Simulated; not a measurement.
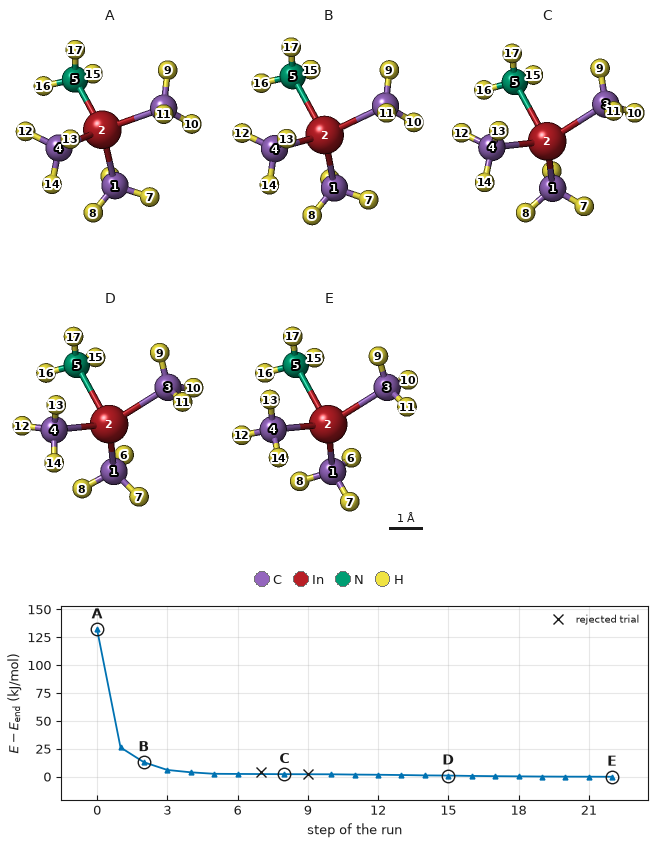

Frames of a relaxation of C$_{3}$H$_{12}$InN (coarse preliminary run), marked on the history of the run. The picture is a ball-and-stick view, seen from a free direction.

The start comes from a force field.

These are results of RKS PBE-D4/def2-SVP, not measurements.

The input:
```yaml
crystal:
  periodic: [false, false, false]
  atoms:
    - {symbol: C, position_ang: [-0.995700, 0.825300, -1.700400]}
    - {symbol: In, position_ang: [-0.021300, -0.001800, 0.014900]}
    - {symbol: C, position_ang: [2.049200, 0.624300, -0.006600]}
    - {symbol: C, position_ang: [-0.059400, -2.172500, -0.091700]}
    - {symbol: N, position_ang: [-0.934000, 0.659100, 1.763700]}
    - {symbol: H, position_ang: [-1.758000, 1.661000, -1.366100]}
    - {symbol: H, position_ang: [-0.270700, 1.333100, -2.387100]}
    - {symbol: H, position_ang: [-1.556800, 0.090700, -2.259200]}
    - {symbol: H, position_ang: [2.353000, 1.047900, 1.045700]}
    - {symbol: H, position_ang: [2.234300, 1.405000, -0.742700]}
    - {symbol: H, position_ang: [2.714500, -0.252200, -0.198500]}
    - {symbol: H, position_ang: [-0.783500, -2.546800, 0.731600]}
    - {symbol: H, position_ang: [0.831500, -2.586200, 0.029700]}
    - {symbol: H, position_ang: [-0.562700, -2.472600, -1.059100]}
    - {symbol: H, position_ang: [-1.053300, 1.688400, 1.758000]}
    - {symbol: H, position_ang: [-1.869100, 0.256500, 1.902200]}
    - {symbol: H, position_ang: [-0.337200, 0.440400, 2.605900]}
basis:
  gaussian: {orbitals: def2-SVP}
hamiltonian: {xc: pbe, dispersion: d4}
relax: {f_tol: 0.03, max_steps: 200}
```

Command:
```bash
dft run in.yaml --threads 4 --pin off --events-out ev --progress --plain --max-ram 11315MiB
```

### What happens along the run?

The largest moves after the best rigid fit, 0.94 Å, are those of H8 and H13. By element the largest moves are H 0.94 Å, In 0.48 Å, C 0.19 Å, N 0.11 Å. Some distances before and after: In2–N5 2.080 → 2.456 Å, C4–H13 0.990 → 1.110 Å, C1–H6 1.180 → 1.110 Å, C1–In2 2.139 → 2.205 Å. Among the angles between lasting bonds that change: C1–In2–N5 110.6° → 95.7°, C3–In2–N5 109.7° → 95.6°, C1–In2–C3 108.4° → 119.0°. The energy falls by 132.1 kJ/mol in 20 accepted moves (22 points after the start). Largest force component: 6.6 eV/Å at the start, 0.023 eV/Å at the end. The line search rejected the trial steps at points 7, 9 of the run, counted from 0. The forces were under the threshold at step 5 (counted from 0), but the run went on from there. The run took 45 s on 4 threads of Arm Neoverse V1, with other jobs on the host. From step 0 to 2: In2 moves most (0.23 Å), energy −119.0 kJ/mol. From step 2 to 8: H atoms move most (0.34 Å), energy −10.7 kJ/mol. From step 8 to 15: H atoms move most (0.35 Å), energy −1.25 kJ/mol. From step 15 to 22: H atoms move most (0.31 Å), energy −1.07 kJ/mol.
